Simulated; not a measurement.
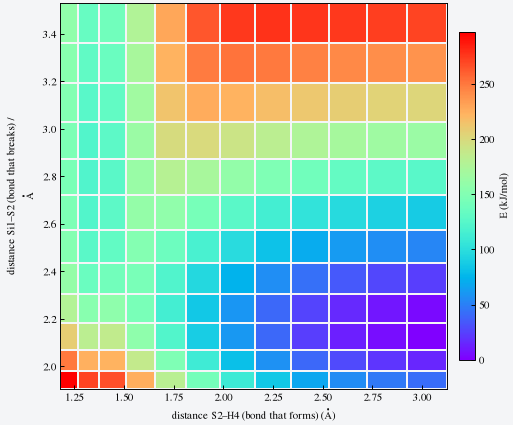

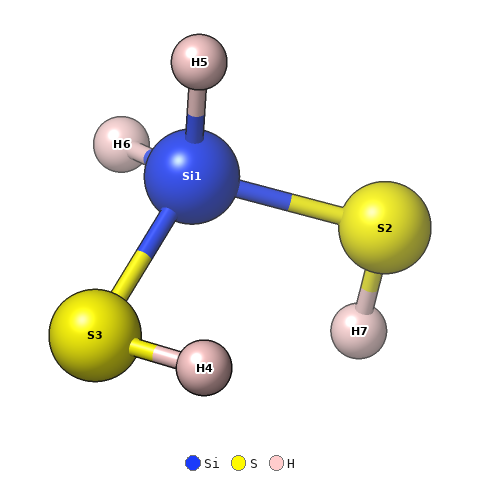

Energy landscape of the reacting system H4S2Si (fragments H₄S₂Si where the first distance is long, H₂SSi + H₂S where the second is long). First axis: distance S2–H4 (bond that forms). Second axis: distance Si1–S2 (bond that breaks). Relaxed at each point: all other coordinates. The scan uses a 12 × 12 grid. Points are written as (first, second). All energies are given in kJ/mol relative to the lowest grid point. Energies and slopes of some neighbouring points disagree (a jump in structure or state, or too coarse a mesh). The reference is spin-restricted, so regions where a bond is pulled apart into radicals lie too high. Theory: RKS B3LYP-D4/def2-SVP.

The picture shows one coloured cell a grid point. The second picture is the structure at the lowest point.

What does the map say about the system?

Answer. The lowest grid point is at (3.024 Å, 2.122 Å). It lies at the edge of the scanned range, so the true minimum may lie outside. Some other grid points that lie below all their computed neighbours, which need not make them true minima: (1.314 Å, 2.797 Å) (121 kJ/mol higher). The highest grid point, (1.224 Å, 1.944 Å), lies 297 kJ/mol above the lowest.

The values on the grid:

| second ↓, first → | 1.224 | 1.314 | 1.438 | 1.579 | 1.732 | 1.896 | 2.068 | 2.247 | 2.433 | 2.625 | 2.822 | 3.024 |
| --- | --- | --- | --- | --- | --- | --- | --- | --- | --- | --- | --- | --- |
| 3.444 | 159 | 134 | 140 | 177 | 229 | 264 | 276 | 278 | 277 | 275 | 273 | 271 |
| 3.276 | 154 | 130 | 136 | 172 | 223 | 248 | 252 | 250 | 246 | 243 | 240 | 238 |
| 3.111 | 150 | 126 | 131 | 168 | 214 | 227 | 223 | 217 | 212 | 208 | 204 | 202 |
| 2.951 | 147 | 122 | 128 | 164 | 199 | 200 | 192 | 183 | 176 | 170 | 167 | 164 |
| 2.797 | 145 | 121 | 126 | 162 | 180 | 172 | 159 | 148 | 139 | 133 | 129 | 125 |
| 2.647 | 147 | 123 | 128 | 160 | 159 | 143 | 127 | 114 | 104 | 96 | 91 | 88 |
| 2.504 | 152 | 127 | 132 | 152 | 138 | 117 | 98 | 82 | 71 | 62 | 57 | 53 |
| 2.368 | 161 | 136 | 141 | 144 | 121 | 96 | 74 | 56 | 43 | 34 | 28 | 23 |
| 2.240 | 178 | 153 | 157 | 144 | 114 | 85 | 60 | 40 | 26 | 15 | 8 | 4 |
| 2.122 | 208 | 182 | 186 | 157 | 122 | 89 | 61 | 39 | 24 | 12 | 5 | 0 |
| 2.019 | 250 | 225 | 223 | 187 | 147 | 110 | 80 | 57 | 40 | 28 | 20 | 15 |
| 1.944 | 297 | 271 | 266 | 225 | 181 | 142 | 110 | 86 | 68 | 55 | 47 | 42 |

The input of one point:

```yaml
crystal:
  periodic: [false, false, false]
  atoms:
    - { symbol: Si, position_ang: [-0.188328, -0.342242, 0.577798] }
    - { symbol: S, position_ang: [1.442851, -0.711308, -0.728315] }
    - { symbol: S, position_ang: [-1.397516, 1.226032, -0.261531] }
    - { symbol: H, position_ang: [-1.054661, 0.808911, -1.50029] }
    - { symbol: H, position_ang: [-0.911376, -1.635927, 0.690273] }
    - { symbol: H, position_ang: [0.18074, 0.101655, 1.94704] }
    - { symbol: H, position_ang: [1.928389, 0.552883, -0.724877] }
basis:
  gaussian: { orbitals: def2-SVP }
hamiltonian:
  xc: { name: B3LYP }
  dispersion: d4
output:
  forces: true
relax:
  f_tol: 0.02
  max_steps: 50
  escape_saddle: false
  constraints: [{ distance: [1, 3] }, { distance: [0, 1] }]
scf:
  lower_state_search: "off"
```

The whole map (144 points run) took 23 min on 1 thread of Arm Neoverse V1 (shared host).
